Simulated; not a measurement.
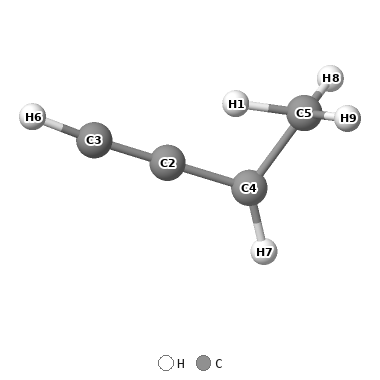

The system is the reacting system C4H5, spin multiplicity 2; the picture shows the reference structure. 
- The first coordinate is: distance H1–C4 (bond that forms); the second: distance H1–C2 (bond that breaks).
- Relaxed at each point: all other coordinates.
- The scan uses a 13 × 13 grid.
- Points are written as (first, second).
- Energies are in kcal/mol, from the lowest grid point.
- Energies and slopes of some neighbouring points disagree (a jump in structure or state, or too coarse a mesh). In part of the range the unrestricted reference is strongly spin-contaminated.
- Level of theory: UHF/def2-SVP.

Its coordinates:

```xyz
9

H     0.6016    0.1525    0.1492
C    -0.2777   -0.2866   -0.8663
C     0.1796   -0.5049   -1.9851
C    -0.7849   -0.0419    0.3840
C     0.3638    0.3913    1.1932
H     0.6387   -0.6760   -2.9312
H    -1.8383   -0.1718    0.6284
H     0.7207   -0.3024    1.9500
H     0.3965    1.4399    1.4776
```

Range: distance H1–C4 (bond that forms) from 0.963 to 2.163 Å; distance H1–C2 (bond that breaks) from 0.963 to 2.163 Å.

Question: What landscape does the calculation give?

Answer: The lowest grid point is at (2.163 Å, 1.091 Å). It lies at the edge of the scanned range, so the true minimum may lie outside. Some other grid points that lie below all their computed neighbours, which need not make them true minima: (1.091 Å, 2.039 Å) (12 kcal/mol higher). The energy also falls towards the edge at (1.918 Å, 2.163 Å) (5 kcal/mol above the lowest), where a further well may lie outside the range. The highest grid point, (1.091 Å, 1.267 Å), lies 144 kcal/mol above the lowest.

```tsv
second ↓, first →	0.963	1.017	1.091	1.175	1.267	1.365	1.468	1.575	1.686	1.801	1.918	2.039	2.163
2.163	24	17	12	14	58	49	39	29	19	10	5	6	12
2.039	21	15	12	15	60	51	41	31	20	12	10	13	21
1.918	22	16	15	18	63	54	45	32	22	17	16	21	32
1.801	26	21	20	24	68	58	47	35	27	23	25	32	44
1.686	33	28	27	31	74	64	51	41	35	33	36	45	59
1.575	42	37	36	40	84	70	58	49	45	45	50	54	48
1.468	52	47	124	107	91	78	68	60	57	58	51	43	36
1.365	65	59	132	116	102	90	80	74	72	74	37	29	23
1.267	78	72	144	128	115	103	95	88	46	34	24	16	11
1.175	93	86	113	106	96	82	65	49	35	23	14	7	3
1.091	110	101	119	107	94	75	58	42	28	16	8	2	0
1.017	127	118	126	113	93	73	56	40	26	15	8	3	3
0.963	143	132	138	117	96	76	58	42	29	19	12	9	10
```

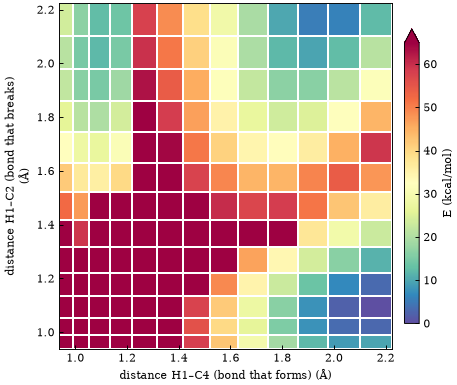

The picture shows one coloured cell a grid point, one colour for all values above the top of the scale.

Time for the 169 points that were run: 35 min on 1 thread of Arm Neoverse V2, with other jobs on the host.
